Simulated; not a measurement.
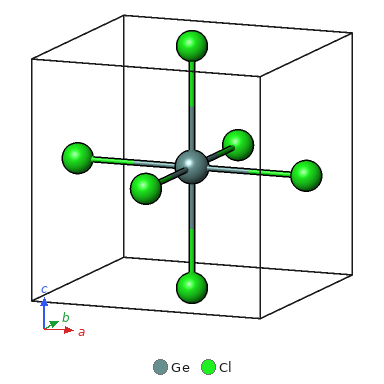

System: GeCl₃, space group Pm-3m (No. 221) (cell built by us, not taken from a database). The picture shows the cell.

Starting cell:
```yaml
crystal:
  lattice:
    - [4.92193, 0.00000, 0.00000]
    - [0.00000, 4.92193, 0.00000]
    - [0.00000, 0.00000, 4.92193]
  atoms:
    - { symbol: Ge, position: [0.50000, 0.50000, 0.50000] }
    - { symbol: Cl, position: [0.00000, 0.50000, 0.50000] }
    - { symbol: Cl, position: [0.50000, 0.00000, 0.50000] }
    - { symbol: Cl, position: [0.50000, 0.50000, 0.00000] }
```

Method: elastic stress-strain coefficients at zero temperature from small strains of the given cell, Voigt order xx yy zz yz xz xy, Cartesian axes of the cell vectors; plane waves with PAW datasets, Γ-centred k mesh. Level: PBE, no spin polarisation.

wave cutoff 420 eV; k mesh 10×10×10; occupations Fermi–Dirac; smearing width 0.15 eV; ions relaxed; strain amplitude 0.005.

What does the calculation give for the stiffness matrix in Voigt order?

All six eigenvalues of the matrix are positive (the least is 14.4 GPa), so the crystal is mechanically stable. Over all directions E runs from 38 to 81 GPa, a ratio of 2.2. E is 81 GPa along x, y and z alike, and 38 GPa along the body diagonal x + y + z. The Hill averages are K = 34 GPa and G = 21 GPa, Poisson's ratio 0.24; K/G = 1.57.

Stiffness matrix C (GPa), Voigt order:
```tsv
	xx	yy	zz	yz	xz	xy
xx	83.0	8.7	8.7	0.0	0.0	0.0
yy	8.7	83.0	8.7	0.0	0.0	0.0
zz	8.7	8.7	83.0	0.0	0.0	0.0
yz	0.0	0.0	0.0	14.4	0.0	0.0
xz	0.0	0.0	0.0	0.0	14.4	0.0
xy	0.0	0.0	0.0	0.0	0.0	14.4
```

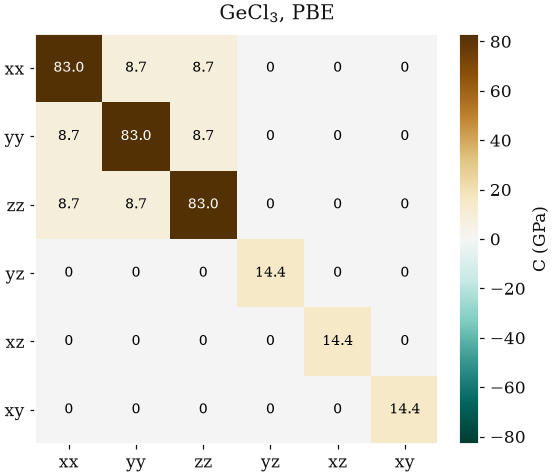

Note: cell is a saddle point at the zone centre; metal sensitive to the k mesh; no spin polarisation, a magnetic state may lie lower.

The PBE elastic-constant run behind this (4 atoms in its input) took 92 s of wall time on one thread of Arm Neoverse V2, with a peak memory of 0.69 GiB. Launch command: `dft run input.yaml --threads 1 --pin off --max-ram 2560MiB --backend cpu --events-out ev --progress --plain --runs-dir out`. The host was shared, so the time is rough. The program was a development build.
